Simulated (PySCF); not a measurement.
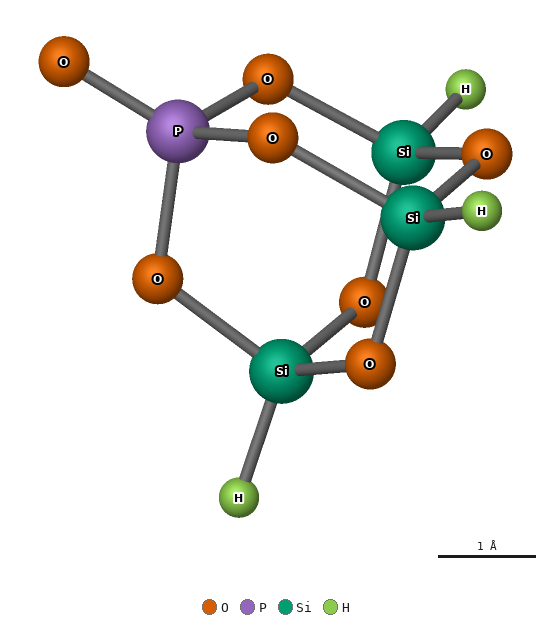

*The structure as given in the input (ball-and-stick view, seen at a tilt).*

Bond lengths as drawn: H–Si 1.40 to 1.44 Å, O–P 1.41 to 1.60 Å and O–Si 1.61 to 1.68 Å.

## Geometry relaxation, with input and output: Si$_{3}$PH$_{3}$O$_{7}$

- system: Si$_{3}$PH$_{3}$O$_{7}$, SMILES O=P12O[SiH]3O[SiH](O[SiH](O3)O1)O2
- method: PBE0-D3(BJ)/def2-SVP geometry optimisation, gas phase (PySCF 2.14.0)

Input file
```
{"job": {"xc": "PBE0", "basis": "def2-SVP", "d3": "d3bj", "grid": 2, "kind": "geom", "shake": 0.01}, "charge": 0, "multiplicity": 1}
O     -2.877429     0.954021    -0.805087
P     -1.585741     0.529289    -0.443310
O     -1.361350     0.328773     1.116525
Si     0.146798    -0.169708     1.676372
O      0.419424    -1.587530     0.899321
Si     0.333721    -1.488809    -0.722985
O      1.427652    -0.353993    -1.170535
Si     1.177039     1.126314    -0.514010
O      1.203187     0.909498     1.130299
O     -0.390173     1.505245    -0.856142
O     -1.146113    -0.874025    -1.050171
H      0.111063    -0.283894     3.108739
H      0.493613    -2.738524    -1.383021
H      2.041833     2.128737    -0.971583
```

The first line tells a small driver script what to run in PySCF; the rest is the geometry in Å.

Machine: 1 CPU thread, shared host.

Launched with:
```bash
OMP_NUM_THREADS=1 python <driver script> task.json out
```

Output
```
step   0  E = -1736.87931970  max force = 0.078348
step   1  E = -1736.89702247  max force = 0.017813
step   2  E = -1736.89792129  max force = 0.003048
step   3  E = -1736.89793664  max force = 0.000644
step   4  E = -1736.89793804  max force = 0.000218
optimisation converged
```

Trajectory as extended XYZ (Å, eV, eV/Å), 5 frames, from step=0 to step=4
```
14
Properties=species:S:1:pos:R:3:forces:R:3 step=0 energy=-47262.89364
O    -2.8774    0.9540   -0.8051   -4.0288   1.4267  -1.2593
P    -1.5857    0.5293   -0.4433    1.3052  -0.3615   0.6868
O    -1.3614    0.3288    1.1165    0.4628  -0.1269   0.8263
Si    0.1468   -0.1697    1.6764   -1.4240  -0.6017   1.6725
O     0.4194   -1.5875    0.8993    0.2615  -0.6469   0.8047
Si    0.3337   -1.4888   -0.7230    0.5302  -1.3925  -0.7126
O     1.4277   -0.3540   -1.1705    0.6309   0.0429  -0.5629
Si    1.1770    1.1263   -0.5140    0.3034   0.1984   0.2851
O     1.2032    0.9095    1.1303    1.2284   1.1100  -0.3973
O    -0.3902    1.5052   -0.8561   -0.0418   0.5063  -0.4079
O    -1.1461   -0.8740   -1.0502   -0.5128  -0.2393  -0.6437
H     0.1111   -0.2839    3.1087    0.0612  -0.0903   0.6029
H     0.4936   -2.7385   -1.3830    0.2178  -0.8452  -0.4374
H     2.0418    2.1287   -0.9716    1.0060   1.0199  -0.4574
14
Properties=species:S:1:pos:R:3:forces:R:3 step=1 energy=-47263.37535
O    -3.0527    0.9569   -0.8367   -0.2459   0.0849  -0.0525
P    -1.7194    0.5117   -0.4651    0.9160  -0.3760   0.2611
O    -1.4342    0.2922    1.1263   -0.0915   0.0449  -0.0759
Si    0.0538   -0.2235    1.7342   -0.0398  -0.0396  -0.6602
O     0.3549   -1.6488    0.9109    0.0006  -0.0714   0.0251
Si    0.2833   -1.5964   -0.7597   -0.1181   0.7670   0.3770
O     1.3626   -0.3973   -1.2042    0.0239  -0.0159  -0.0471
Si    1.1334    1.1170   -0.5336   -0.5767  -0.5996   0.1747
O     1.1466    0.8782    1.1183    0.0675   0.0719   0.0930
O    -0.4805    1.4805   -0.8847    0.0018   0.0251   0.0088
O    -1.2307   -0.9172   -1.0797   -0.0582   0.0129   0.0080
H     0.0717   -0.3490    3.1896   -0.0262   0.0049   0.0467
H     0.4961   -2.8744   -1.4251   -0.0113  -0.1271  -0.0590
H     2.0614    2.1266   -1.0039    0.1581   0.2181  -0.0998
14
Properties=species:S:1:pos:R:3:forces:R:3 step=2 energy=-47263.39981
O    -3.0426    0.9527   -0.8321   -0.1112   0.0405  -0.0339
P    -1.7068    0.5057   -0.4623    0.1567  -0.0795   0.0638
O    -1.4349    0.2901    1.1256   -0.0141   0.0118  -0.0479
Si    0.0530   -0.2262    1.7201   -0.0022  -0.0125  -0.0385
O     0.3569   -1.6545    0.9134    0.0079  -0.0168   0.0004
Si    0.2832   -1.5816   -0.7515   -0.0074   0.0721   0.0107
O     1.3660   -0.3960   -1.2072    0.0031  -0.0187   0.0021
Si    1.1271    1.1089   -0.5296   -0.0713  -0.0265  -0.0162
O     1.1492    0.8784    1.1212    0.0281   0.0115   0.0256
O    -0.4787    1.4804   -0.8835    0.0227  -0.0149   0.0129
O    -1.2308   -0.9198   -1.0793    0.0070   0.0225   0.0192
H     0.0610   -0.3492    3.1781   -0.0083   0.0035   0.0038
H     0.4884   -2.8669   -1.4204   -0.0087  -0.0040   0.0007
H     2.0554    2.1345   -1.0061   -0.0021   0.0111  -0.0026
14
Properties=species:S:1:pos:R:3:forces:R:3 step=3 energy=-47263.40023
O    -3.0423    0.9526   -0.8330   -0.0331   0.0122  -0.0115
P    -1.7058    0.5048   -0.4622    0.0283  -0.0255   0.0234
O    -1.4345    0.2895    1.1246   -0.0053   0.0041  -0.0197
Si    0.0535   -0.2271    1.7187   -0.0006  -0.0050   0.0100
O     0.3584   -1.6556    0.9133    0.0045  -0.0020   0.0035
Si    0.2842   -1.5798   -0.7510   -0.0010   0.0013  -0.0149
O     1.3675   -0.3959   -1.2073    0.0020  -0.0108   0.0047
Si    1.1263    1.1081   -0.5289   -0.0179   0.0179  -0.0161
O     1.1508    0.8781    1.1224    0.0114  -0.0003   0.0085
O    -0.4782    1.4795   -0.8825    0.0177  -0.0031   0.0034
O    -1.2297   -0.9195   -1.0788    0.0033   0.0095   0.0069
H     0.0579   -0.3491    3.1771   -0.0036   0.0013  -0.0004
H     0.4863   -2.8656   -1.4201   -0.0030  -0.0002   0.0007
H     2.0521    2.1364   -1.0058   -0.0029   0.0003   0.0014
14
Properties=species:S:1:pos:R:3:forces:R:3 step=4 energy=-47263.40027
O    -3.0425    0.9522   -0.8337   -0.0011   0.0007  -0.0013
P    -1.7057    0.5044   -0.4622   -0.0068  -0.0068   0.0070
O    -1.4344    0.2891    1.1241   -0.0024   0.0016  -0.0063
Si    0.0536   -0.2275    1.7187    0.0024  -0.0022   0.0055
O     0.3591   -1.6559    0.9131    0.0012   0.0018   0.0034
Si    0.2848   -1.5795   -0.7513    0.0014  -0.0040  -0.0084
O     1.3683   -0.3956   -1.2068    0.0006  -0.0047   0.0025
Si    1.1260    1.1085   -0.5286   -0.0054   0.0112  -0.0057
O     1.1514    0.8778    1.1229    0.0022  -0.0023   0.0022
O    -0.4781    1.4793   -0.8821    0.0103   0.0021  -0.0006
O    -1.2290   -0.9194   -1.0788    0.0003   0.0025   0.0008
H     0.0562   -0.3493    3.1771   -0.0013   0.0002  -0.0003
H     0.4858   -2.8654   -1.4206   -0.0005   0.0006   0.0003
H     2.0507    2.1379   -1.0053   -0.0008  -0.0008   0.0010
```

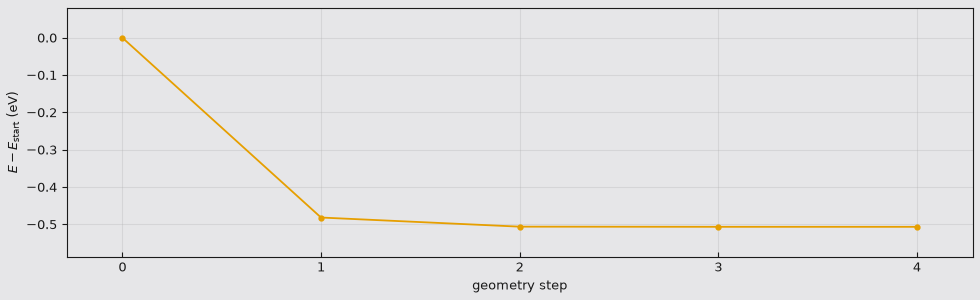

*Progress of the relaxation, step by step (steps are counted from 0).*

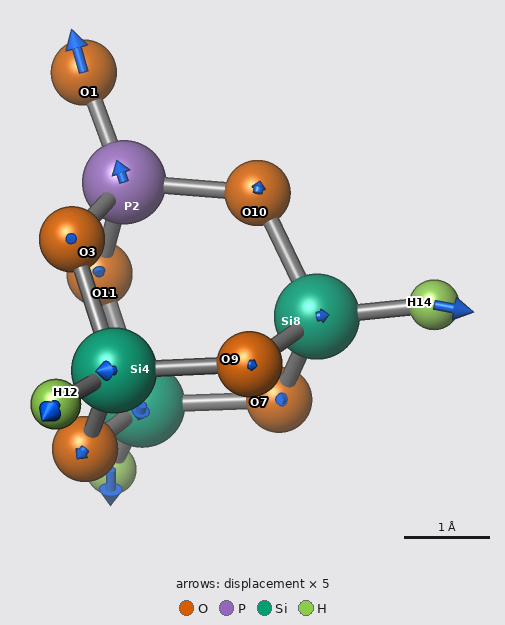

*The starting structure with the displacements as blue arrows, magnified 5 times (ball-and-stick view, seen at a tilt). The two geometries are laid on each other by the best rigid fit.*

Over 4 geometry steps the energy falls by 0.507 eV. The largest force component goes from 4 to 0.011 eV/Å. O1 moves most after the best rigid fit: 0.11 Å. Largest moves by element: O 0.11 Å, H 0.10 Å, Si 0.06 Å, P 0.06 Å. Among the contacts that change: Si8–H14 1.401 → 1.464 Å, Si4–O9 1.606 → 1.668 Å, O1–P2 1.407 → 1.458 Å, Si6–O11 1.636 → 1.684 Å. Among the angles that change: P2–O3–Si4 119.4° → 122.2°, O3–Si4–H12 109.4° → 112.3°, O11–Si6–H13 109.8° → 112.3°. (Atoms are counted from 1 in the order of the input.)

Key numbers

| quantity | value |
| --- | --- |
| outcome | converged |
| total energy | −1736.897938 hartree |
| dipole moment | 4.94 D |
| point group | C3v |
| wall time | 2.1 min |
| peak memory | 1.1 GiB |

Hardware used: one thread of Arm Neoverse V2. The machine was shared with other jobs.
